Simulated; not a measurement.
# Stack of 2H-WSSe under Sc2C(OH)2 MXene, shifted by two thirds of the diagonal in a perpendicular field

What dipole does a perpendicular field induce in the stack of 2H-WSSe under Sc2C(OH)2 MXene, shifted by two thirds of the diagonal? A positive field points along +c.

Calculated with an electronic-structure code; plane-wave DFT, PBE-D3(BJ), built-in PAW.

### 1. Set-up

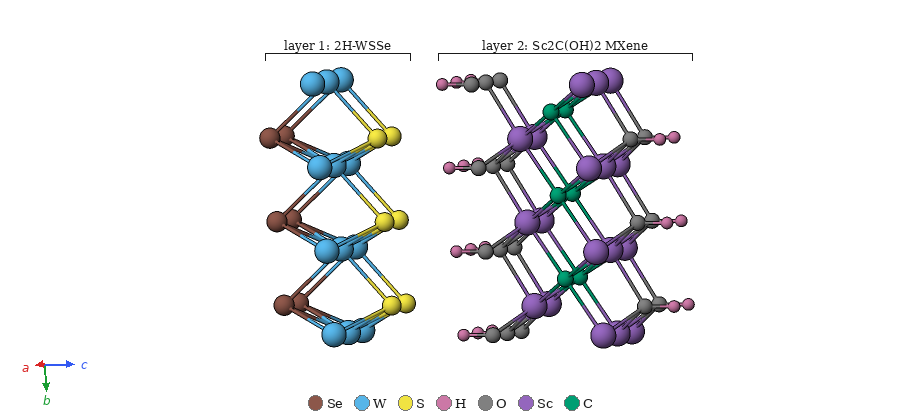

The cell as given, from the side, with the c axis across the page (selenium brown, tungsten blue, sulfur yellow, hydrogen pink, oxygen grey, scandium purple, carbon teal). 2×3×1 cells are drawn. Bonds to atoms that aren't drawn are left out. Some periodic images of atoms are drawn too.

The cell holds 10 atoms: 1 Se, 1 W, 1 S, 2 H, 2 O, 2 Sc and 1 C. Its edges and angles: a = 3.238 Å, b = 3.238 Å, c = 57.164 Å, α = 90.0°, β = 90.0°, γ = 120.0°. Regions: layer 1: 2H-WSSe, 3 atoms (1 Se, 1 W and 1 S); layer 2: Sc2C(OH)2 MXene, 7 atoms (2 H, 2 O, 2 Sc and 1 C). Vacuum lies along c.

### 2. Relaxing the slab

The starting cell is a guess, so the in-plane lattice and the atoms are relaxed first, with the slab cut off from its images along the normal.

input.yaml

```yaml
crystal:
  lattice:
    - [3.23804, 0.0, 0.0]
    - [-1.61902, 2.8042248985, 0.0]
    - [0.0, 0.0, 57.1644884203]
  atoms:
    - { symbol: Se, position: [0.3333333333, 0.6666666667, 0.3857289833] }
    - { symbol: W, position: [0.0, 0.0, 0.4191539292] }
    - { symbol: S, position: [0.3333333333, 0.6666666667, 0.4487893361] }
    - { symbol: H, position: [0.0, 0.0, 0.4951467877] }
    - { symbol: O, position: [0.0, 0.0, 0.512290298] }
    - { symbol: Sc, position: [0.3333333333, 0.6666666667, 0.5324411402] }
    - { symbol: C, position: [0.6666666667, 0.3333333333, 0.5547089021] }
    - { symbol: Sc, position: [0.0, 0.0, 0.5769766641] }
    - { symbol: O, position: [0.3333333333, 0.6666666667, 0.5971275063] }
    - { symbol: H, position: [0.3333333333, 0.6666666667, 0.6142710167] }
  periodic: [true, true, false]
kpoints:
  mp_grid: { grid: [12, 12, 1] }
hamiltonian:
  xc: pbe
  dispersion: d3bj
scf:
  occupations: { method: fermi_dirac, width: 0.05 }
  convergence: { dr2_threshold: 1.0e-09 }
relax:
  f_tol: 0.004
  max_steps: 90
  cell: {}
output:
  write_potential: true
  write_density: true
  volumetric_format: npy
```

Launch:

```
dft run input.yaml --threads 4 --pin off --max-ram 6144MiB --backend cpu --events-out ev --progress --plain --runs-dir out
```

Numbers of over 12 decimals in the logs are rounded to 6 here.

Output:

```text
Warning: relax.cell: scf.convergence.dr2_threshold = 1e-9 eV is looser than the 1.87980303955e-10 eV advised for a relaxation that steers and ends on the stress (1e-10 eV for each atom of the cell: 10, times the square of relax.cell.stress_2d_tol = 0.05 N/m over 23.1 Å (the atoms' height at the walk's start and 5 Å past either face), 2.168e-2 GPa, over a crystal's default 0.05). What an SCF threshold leaves in a stress goes as its square root, and in the free energy as the threshold itself, and one threshold admits the most on a small cell: [figures from the program's tests cut] Set scf.convergence.dr2_threshold to 1.87980303955e-10 eV or tighter. [rest of the remark cut]
Engine: dft, aarch64-unknown-linux-gnu
Pseudopotentials: kind: paw
Pseudopotential: Se, paw, valence charge 16, recommended cutoff 420 eV (normal), Se.paw
Pseudopotential: W, paw, valence charge 14, recommended cutoff 420 eV (normal), W.paw
Pseudopotential: S, paw, valence charge 6, recommended cutoff 420 eV (normal), S.paw
Pseudopotential: H, paw, valence charge 1, recommended cutoff 420 eV (normal), H.paw
Pseudopotential: O, paw, valence charge 6, recommended cutoff 420 eV (normal), O.paw
Pseudopotential: Sc, paw, valence charge 11, recommended cutoff 420 eV (normal), Sc.paw
Pseudopotential: C, paw, valence charge 4, recommended cutoff 420 eV (normal), C.paw
Functional definition: PBE
  parameter kappa = 0.804
  parameter beta = 0.066725
  exchange = pbe_x(kappa = kappa, mu = beta*pi^2/3)
  correlation = pbe_c(beta = beta)
Crystal: 10 atoms, lattice volume = 519.065 Å³
Basis set: ecut = 420 eV, 10343 PW (Γ), exchange–correlation on 48×48×768 points (8 copies of the dense FFT grid, shifted against one another)
Bands: 48, of which v1, the nominal top of the filled ones, is band 38 counted from 1 (37 counted from 0)
Symmetry: 6 space group operations
Space group: P3m1 (ITA 156), of the structure as read, at distance tolerance 8.0e-5 Å
k-points: 19 of 144 (time reversal used)
Non-local potential: Se, projectors of the file, l = 0: 2, l = 1: 2, l = 2: 3, l = 3: 1
Non-local potential: W, projectors of the file, l = 0: 3, l = 1: 2, l = 2: 2, l = 3: 1
Non-local potential: S, projectors of the file, l = 0: 2, l = 1: 2, l = 2: 2
Non-local potential: H, projectors of the file, l = 0: 2, l = 1: 1
Non-local potential: O, projectors of the file, l = 0: 2, l = 1: 2, l = 2: 1
Non-local potential: Sc, projectors of the file, l = 0: 3, l = 1: 2, l = 2: 3, l = 3: 1
Non-local potential: C, projectors of the file, l = 0: 2, l = 1: 2, l = 2: 1
PAW form: soft (Blöchl's): semilocal exchange-correlation on the pseudo side does not see the compensation charge
PAW one-centre angular grid: Se, 590 points (default); XC on 64 Gauss nodes
PAW one-centre angular grid: W, 590 points (default); XC on 64 Gauss nodes
PAW one-centre angular grid: S, 110 points (default); XC on 64 Gauss nodes
PAW one-centre angular grid: H, 110 points (default); XC on 64 Gauss nodes
PAW one-centre angular grid: O, 110 points (default); XC on 64 Gauss nodes
PAW one-centre angular grid: Sc, 590 points (default); XC on 64 Gauss nodes
PAW one-centre angular grid: C, 110 points (default); XC on 64 Gauss nodes
Initial density: superposition of atomic densities (neutral atoms: chi_scale 0, normalization atom), corrected by the library's trained network
Initial wavefunctions: pseudopotential atomic-orbital guess
Functional: x = pbe(κ = 0.804, μ = 0.219515), c = pbe(β = 0.066725)
SCF iter   1: F=—  HF=-22454.654738 eV  |F-HF|=—  |Δ(HF+E_count)|=         —  Δρ=5.83e-3  dr2=9.54e0  ethr=1.77e-3  ⟨swp⟩=14.0  Hψ=5700  notcnv=0  defer=21
preconditioner: auto → LDOS  [metal: Δε(μ)=0.021 eV  Ē_g=8.021 eV  σ=0.050 eV  W_gap=0.11  n_scr=36 (ndim 8)  ℏωp=10.0 eV  f_vac=0.722  D(μ)=4.35/eV (n_scr^D=22)  β→1.0]
SCF iter   2: F=—  HF=-22454.617561 eV  |F-HF|=—  |Δ(HF+E_count)|=   3.72e-2  Δρ=3.20e-3  dr2=1.41e0  ethr=1.77e-3  ⟨swp⟩=4.9  Hψ=1685  notcnv=0  defer=47
SCF iter   3: F=—  HF=-22454.555029 eV  |F-HF|=—  |Δ(HF+E_count)|=   6.25e-2  Δρ=9.74e-4  dr2=3.56e-2  ethr=1.77e-3  ⟨swp⟩=2.6  Hψ=1063  notcnv=0  defer=43
SCF iter   4: F=—  HF=-22454.555921 eV  |F-HF|=—  |Δ(HF+E_count)|=   8.92e-4  Δρ=4.54e-4  dr2=3.93e-3  ethr=4.68e-5  ⟨swp⟩=4.3  Hψ=1848  notcnv=0  defer=46
SCF iter   5: F=—  HF=-22454.556057 eV  |F-HF|=—  |Δ(HF+E_count)|=   1.36e-4  Δρ=3.63e-4  dr2=2.09e-3  ethr=5.16e-6  ⟨swp⟩=4.0  Hψ=1679  notcnv=0  defer=45
SCF iter   6: F=—  HF=-22454.555863 eV  |F-HF|=—  |Δ(HF+E_count)|=   1.94e-4  Δρ=8.43e-5  dr2=8.45e-4  ethr=2.75e-6  ⟨swp⟩=2.8  Hψ=1335  notcnv=0  defer=46
SCF iter   7: F=—  HF=-22454.555841 eV  |F-HF|=—  |Δ(HF+E_count)|=   2.16e-5  Δρ=3.10e-5  dr2=4.38e-4  ethr=1.11e-6  ⟨swp⟩=2.6  Hψ=1065  notcnv=0  defer=44
SCF iter   8: F=—  HF=-22454.555844 eV  |F-HF|=—  |Δ(HF+E_count)|=   2.55e-6  Δρ=1.74e-5  dr2=1.07e-4  ethr=5.76e-7  ⟨swp⟩=3.1  Hψ=1173  notcnv=0  defer=44
SCF iter   9: F=—  HF=-22454.555844 eV  |F-HF|=—  |Δ(HF+E_count)|=   4.29e-7  Δρ=1.30e-5  dr2=1.24e-5  ethr=1.41e-7  ⟨swp⟩=3.0  Hψ=1197  notcnv=0  defer=44
SCF iter  10: F=—  HF=-22454.555880 eV  |F-HF|=—  |Δ(HF+E_count)|=   3.60e-5  Δρ=8.81e-6  dr2=2.89e-6  ethr=1.64e-8  ⟨swp⟩=2.9  Hψ=1299  notcnv=0  defer=44
SCF iter  11: F=—  HF=-22454.555880 eV  |F-HF|=—  |Δ(HF+E_count)|=   3.36e-7  Δρ=1.84e-6  dr2=2.15e-8  ethr=3.80e-9  ⟨swp⟩=2.8  Hψ=1304  notcnv=0  defer=44
SCF iter  12: F=—  HF=-22454.555880 eV  |F-HF|=—  |Δ(HF+E_count)|=   4.69e-8  Δρ=9.44e-7  dr2=5.63e-9  ethr=2.83e-11  ⟨swp⟩=3.5  Hψ=1905  notcnv=0  defer=44
SCF iter  13: F=-22454.555880 eV  HF=-22454.555880 eV  |F-HF|=3.49e-10  |Δ(HF+E_count)|=   4.43e-9  Δρ=3.55e-7  dr2=6.88e-10  ethr=1.32e-12  ⟨swp⟩=9.8  Hψ=7383  notcnv=0
SCF 1 converged in 13 iterations: F = -22454.555880 eV  dr2 = 6.88e-10
  greatest PAW one-centre occupation: 1.000 electrons in one spin orbital (limit 2), on the Se atom at site 0 (counted from 0), in its partial waves of l = 2
relax step   1: F+E_penalty+E_count = -22454.55587986 eV  Δ(F+E_penalty+E_count) = +0.000e0 eV  max|allowed force component| = 2.516e0 eV/Å  Δτ_max = 0.0000 Å  P = -2.237 N/m  Ω = 519.065 Å³  fix = [c, alpha, beta]  reactions: c -0.000 N/m  (13 SCF iters, accepted)
Crystal: 10 atoms, lattice volume = 518.609 Å³
Basis set: ecut = 420 eV, 10295 PW (Γ), exchange–correlation on 48×48×768 points (8 copies of the dense FFT grid, shifted against one another)
Initial density: handed on by an earlier stage of this run
Initial wavefunctions: those handed on with the density
[...]
relax step   9: F+E_penalty+E_count = -22455.16047909 eV  Δ(F+E_penalty+E_count) = -2.359e-3 eV  max|allowed force component| = 3.389e-3 eV/Å  Δτ_max = 0.0000 Å  P = +0.053 N/m  Ω = 523.690 Å³  fix = [c, alpha, beta]  reactions: c +0.000 N/m  stress off target by 5.30e-2 N/m on what of the cell is left free  SCF on the basis re-selected at this cell (its energy is not comparable with the rows above)  (8 SCF iters)
relax step  10: F+E_penalty+E_count = -22455.16041341 eV  Δ(F+E_penalty+E_count) = +6.568e-5 eV  max|allowed force component| = 1.348e-3 eV/Å  Δτ_max = 0.0021 Å  P = -0.003 N/m  Ω = 523.839 Å³  energy of the carried Pulay correction = -7.149e-5 eV  fix = [c, alpha, beta]  reactions: c -0.000 N/m  (7 SCF iters, accepted)
iter 1 solved again at ethr=1.51e-7 eV; its pass at ethr=3.10e-3 eV (dr2=1.15e-4 eV) is discarded
SCF iter   1: F=—  HF=-22455.160001 eV  |F-HF|=—  |Δ(HF+E_count)|=         —  Δρ=1.61e-5  dr2=6.33e-8  ethr=1.51e-7  ⟨swp⟩=6.4  Hψ=9999  notcnv=0
preconditioner: auto → LDOS  [metal: Δε(μ)=0.051 eV  Ē_g=9.605 eV  σ=0.050 eV  W_gap=0.24  n_scr=34 (ndim 8)  ℏωp=10.5 eV  f_vac=0.741  D(μ)=1.65/eV (n_scr^D=12)  β→1.0]
SCF iter   2: F=—  HF=-22455.160471 eV  |F-HF|=—  |Δ(HF+E_count)|=   4.70e-4  Δρ=1.59e-6  dr2=1.66e-7  ethr=8.33e-11  ⟨swp⟩=5.5  Hψ=3479  notcnv=0  defer=1
SCF iter   3: F=—  HF=-22455.160471 eV  |F-HF|=—  |Δ(HF+E_count)|=   1.06e-8  Δρ=1.60e-6  dr2=1.97e-8  ethr=8.33e-11  ⟨swp⟩=2.9  Hψ=1568  notcnv=0  defer=1
SCF iter   4: F=—  HF=-22455.160470 eV  |F-HF|=—  |Δ(HF+E_count)|=   6.30e-7  Δρ=7.16e-7  dr2=3.01e-9  ethr=2.59e-11  ⟨swp⟩=3.1  Hψ=1613  notcnv=0  defer=1
iter 5 met the thresholds in force, and the SCF goes on: an eigenvalue changes by 4.58 meV, over its tolerance of 1.11 meV (output.eigenvalues, Limitations)
SCF iter   5: F=-22455.160471 eV  HF=-22455.160471 eV  |F-HF|=1.25e-7  |Δ(HF+E_count)|=   5.09e-7  Δρ=1.25e-7  dr2=2.07e-10  ethr=1.32e-12  ⟨swp⟩=19.3  Hψ=8278  notcnv=0
iter 6 met the thresholds in force, and the SCF goes on: an eigenvalue changes by 3.50 meV, over its tolerance of 1.03 meV (output.eigenvalues, Limitations)
SCF iter   6: F=-22455.160471 eV  HF=-22455.160471 eV  |F-HF|=2.30e-8  |Δ(HF+E_count)|=   1.03e-7  Δρ=4.81e-8  dr2=1.84e-11  ethr=1.00e-12  ⟨swp⟩=10.9  Hψ=5733  notcnv=0
Mixer restart at iter 6: flushing history
SCF iter   7: F=-22455.160471 eV  HF=-22455.160471 eV  |F-HF|=1.11e-9  |Δ(HF+E_count)|=   2.28e-8  Δρ=1.20e-7  dr2=1.43e-9  ethr=1.00e-12  ⟨swp⟩=2.1  Hψ=1185  notcnv=0  κ⁻¹=1.0e0(r=1)
SCF iter   8: F=-22455.160471 eV  HF=-22455.160471 eV  |F-HF|=4.66e-9  |Δ(HF+E_count)|=  1.31e-10  Δρ=1.83e-7  dr2=5.36e-9  ethr=1.00e-12  ⟨swp⟩=1.9  Hψ=953  notcnv=0  κ⁻¹=3.0e-2(r=2)
SCF iter   9: F=-22455.160471 eV  HF=-22455.160471 eV  |F-HF|=9.90e-10  |Δ(HF+E_count)|=  3.93e-10  Δρ=5.14e-8  dr2=1.58e-10  ethr=1.00e-12  ⟨swp⟩=11.0  Hψ=5685  notcnv=0
SCF 11 converged in 9 iterations: F = -22455.160471 eV  dr2 = 1.58e-10
relax step  11: F+E_penalty+E_count = -22455.16047086 eV  Δ(F+E_penalty+E_count) = -5.745e-5 eV  max|allowed force component| = 1.352e-3 eV/Å  Δτ_max = 0.0000 Å  P = -0.002 N/m  Ω = 523.839 Å³  fix = [c, alpha, beta]  reactions: c -0.000 N/m  stress off target by 2.43e-3 N/m on what of the cell is left free  SCF on the basis re-selected at this cell (its energy is not comparable with the rows above)  (9 SCF iters)
basis re-selected at this cell: Δ(F+E_penalty+E_count) = -5.745e-5 eV, ΔP = +0.000 N/m vs the last step (what re-selecting the basis moved, of the pressure what is left beyond the Pulay correction that the steps carried, after the strain that the cell walked since its last selection, with what the two solves' SCF thresholds leave and, on support functions, any second-order correction that the steps lacked; it is no m [...]
WARN: The output density's exchange-correlation potential varies sharply where the density is thin. Do not read a vacuum level from v_tot or v_xc, or from such a field of the output density. On a cell that repeats whose density bears no net charge and no dipole along the vacuum's axis use v_es (v_loc + v_h of the components); under efield.dipole_correction with no amplitude use v_es + v_field, which holds any externa [...]
SCF converged after 9 iterations
an eigenvalue changed by more than its tolerance at an iteration that met the thresholds in force, so the SCF went on 2 times, its first undamped step at iteration 6: the last check found none over its tolerance
Free energy (F): -22455.160471 eV
Harris-Foulkes:  -22455.160471 eV  (|F-HF|=9.90e-10)
Internal energy: -22455.145577 eV  (E = F + TS)
E sigma→0 (E₀):  -22455.153024 eV
Entropy (-TS):   -0.014894 eV (-1.489 meV/atom)
Fermi energy:    -2.438874 eV
--- Per-component energies (eV) ---
  E_band       = -1891.451220
  E_kinetic    = 1673.312257
  E_local      = -555651.512893  (includes V_loc(G=0)·N_el)
  E_nonlocal   = -279.168468
  E_hartree    = 276773.401341
  E_xc         = -895.055660
  E_vxc        = -959.833675  (∫ρ·V_xc dr)
  E_paw        = -13400.733150  (= ΣΔE_a)
  E_vpaw       = -221.057453  (= ΣTr[D̂ρ^β])
  E_aug_tail   = 0.001930  (compensation charges beyond the density's cutoff)
  E_ewald      = 269326.918178
  E_disp       = -2.309111  (pairwise vdW)
  E_smearing   = -0.014894  (= −TS)
  E_closure    = 0.000000  (closes the sum)
  Σ components = -22455.160471   (vs F -22455.160471, Δ=0.00e0)
--- Forces (eV/Å), atoms counted from 1 ---
  atom   1  Se    -0.00000000    -0.00000000     0.00075202
  atom   2  W      0.00000000     0.00000000    -0.00135117
  atom   3  S      0.00000000    -0.00000000     0.00107388
  atom   4  H      0.00000000     0.00000000    -0.00069043
  atom   5  O      0.00000000     0.00000000    -0.00036817
  atom   6  Sc     0.00000000    -0.00000000     0.00096963
  atom   7  C     -0.00000000    -0.00000000     0.00015994
  atom   8  Sc     0.00000000     0.00000000    -0.00045425
  atom   9  O     -0.00000000    -0.00000000    -0.00035990
  atom  10  H      0.00000000    -0.00000000     0.00027681
  max |Σ_I F_I| component: 8.34e-6 eV/Å
--- 2D stress c σ (N/m, compression-positive) ---
       -0.002430      -0.000000       0.000000
       -0.000000      -0.002430       0.000000
        0.000000       0.000000      -0.000000
  P = ½ c Tr σ = -0.0024 N/m
--- Band table (eV; the first three rows and the last of 19) ---
  k-point 0: bands = [... 34 lower, -4.4610, -4.0981, -2.3280, -2.3280, -1.9698, -1.4123, -1.4123, -1.1032, ... 6 higher]
  k-point 1: bands = [... 34 lower, -4.4452, -4.0620, -2.6430, -2.3999, -1.8425, -1.5652, -1.4882, -1.3503, ... 6 higher]
  k-point 2: bands = [... 34 lower, -4.6412, -3.9025, -3.2821, -2.5527, -2.0734, -1.5728, -1.5601, -1.5174, ... 6 higher]
  k-point 18: bands = [... 34 lower, -4.3610, -4.3177, -4.2537, -3.5215, -2.5638, -1.2192, -0.5165, 0.6528, ... 6 higher]
  the weakly bound empty levels are not read free of the cell's end (no_gap_told)
--- Relaxed structure (9 steps of the walk, 9 accepted, 2 SCFs on fresh bases) ---
  F+E_penalty+E_count = -22455.16047086 eV   max|allowed force component| = 1.352e-3 eV/Å   (the final SCF, on the basis selected at the relaxed cell)
  cell:  # Å, volume = 523.8390 Å³
    - [3.252898, 0, 0]
    - [-1.626449, 2.817092, 0]
    - [0, 0, 57.1644884203]
  atoms:
    - { symbol: Se, position: [0.333333, 0.666667, 0.398925] }
    - { symbol: W, position: [-7.774476898214666e-17, 2.510674070931486e-17, 0.428888] }
    - { symbol: S, position: [0.333333, 0.666667, 0.455587] }
    - { symbol: H, position: [-8.329927251134844e-17, 1.399773365091131e-17, 0.490155] }
    - { symbol: O, position: [-8.335975129042396e-17, 1.3876776092760244e-17, 0.507138] }
    - { symbol: Sc, position: [0.333333, 0.666667, 0.527649] }
    - { symbol: C, position: [0.666667, 0.333333, 0.550430] }
    - { symbol: Sc, position: [-8.310980118878144e-17, 1.4376676296045296e-17, 0.572487] }
    - { symbol: O, position: [0.333333, 0.666667, 0.594233] }
    - { symbol: H, position: [0.333333, 0.666667, 0.611142] }
```

It took 2.9 min on 4 threads of Arm Neoverse V2, shared host; peak memory 1.2 GiB; 11 min of CPU time.

Relaxation path:

```csv
step,energy less that of the first step (eV),largest force component (eV/Å),volume (Å³)
1,0.0000,2.5163,519.06
2,-0.4802,0.8692,518.61
3,-0.5490,0.3302,519.14
4,-0.5818,0.1970,525.18
5,-0.6004,0.1951,523.08
6,-0.6022,0.0480,523.64
7,-0.6022,0.0384,523.67
8,-0.6022,0.0038,523.69
9*,-0.6046,0.0034,523.69
10,-0.6045,0.0013,523.84
11*,-0.6046,0.0014,523.84
```

Relaxation steps marked * repeat the geometry before them on a plane-wave basis chosen anew for their cell, so energy and pressure can jump there.

Forces are held to the 6 operations that the run works with; a distortion that breaks them can't arise in this run.

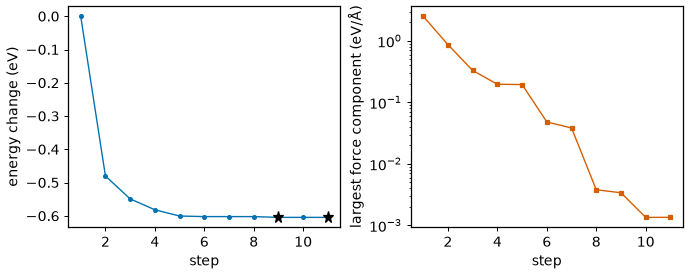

Energy and largest force along the relaxation. Stars mark steps on a basis chosen anew.

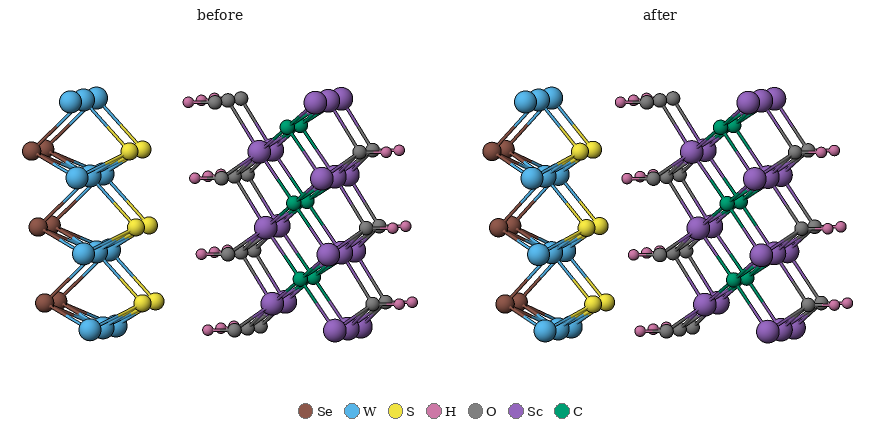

The structure before and after the relaxation, drawn at the same scale. Bonds to atoms that aren't drawn are left out.

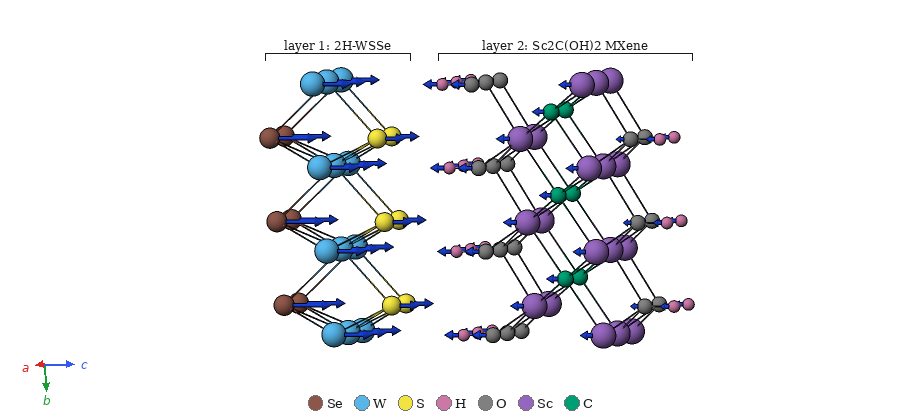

Displacements in the relaxation, exaggerated, measured against the changing cell; the longest in the cell stands for 0.75 Å. Bonds to atoms that aren't drawn are left out. 2×3×1 cells are drawn. Some periodic images of atoms are drawn too.

```csv
cell as run,before,after,change
a (Å),3.238,3.253,+0.5 %
b (Å),3.238,3.253,+0.5 %
```

The atoms that moved most (Å, along periodic axes as changes of fractional coordinates times the final cell, across vacuum about the mean position):

```csv
atom,dx,dy,dz,length
Se1,0.000,0.000,0.754,0.754
W2,0.000,0.000,0.556,0.556
S3,0.000,0.000,0.389,0.389
O5,0.000,0.000,-0.295,0.295
H4,0.000,0.000,-0.285,0.285
Sc6,0.000,0.000,-0.274,0.274
Sc8,0.000,0.000,-0.257,0.257
C7,0.000,0.000,-0.245,0.245
```

Numbers from this step:

```yaml
energy_at_zero_smearing: -22455.1530 eV
```

The lattice constant a goes from 3.238 to 3.253 Å.

[end of part 1 of 3]

[Logs are printed without paths, hosts, clocks, repeated set-up lines and the standing remarks that a program may print on its own settings, such as how far it seeks lower states.]

[Hosts, paths, dates, database ids (printed as entryN), source tags and the programs' standing remarks are cut or masked in the printed files.]

[Maps of the electrostatic potential energy from the program leave out the sawtooth potential of an applied field or a dipole correction, so their vacuum need not be flat; planar profiles and work functions include it.]
